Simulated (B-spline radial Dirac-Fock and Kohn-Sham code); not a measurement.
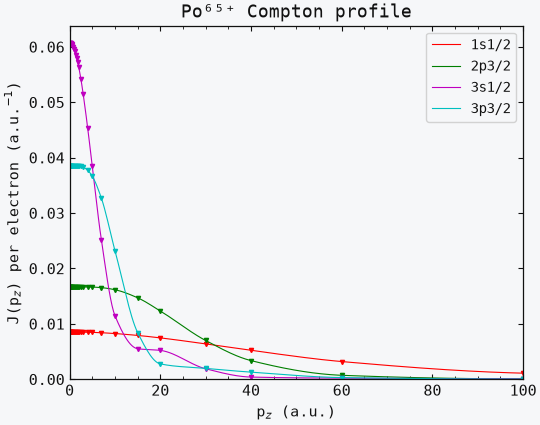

Compton profiles of the subshells 1s1/2, 2p3/2, 3s1/2 and 3p3/2, per electron. It refers to polonium in charge state +65 (Po⁶⁵⁺), configuration [Ar] 3d1. The calculation used the impulse approximation on Dirac–Fock orbitals (average of configuration) (a radial B-spline solver). Open shells are averaged over j.

Which of the subshells shown has the highest J(0), and what does that say?

Answer. 3s1/2, J(0) = 0.0608 a.u.⁻¹. J(0) is half the mean of 1/p, so of those shown it has the most weight at low momentum.

Which of them has the largest mean momentum?

Answer. 1s1/2, ⟨p⟩ = 94.4 a.u.
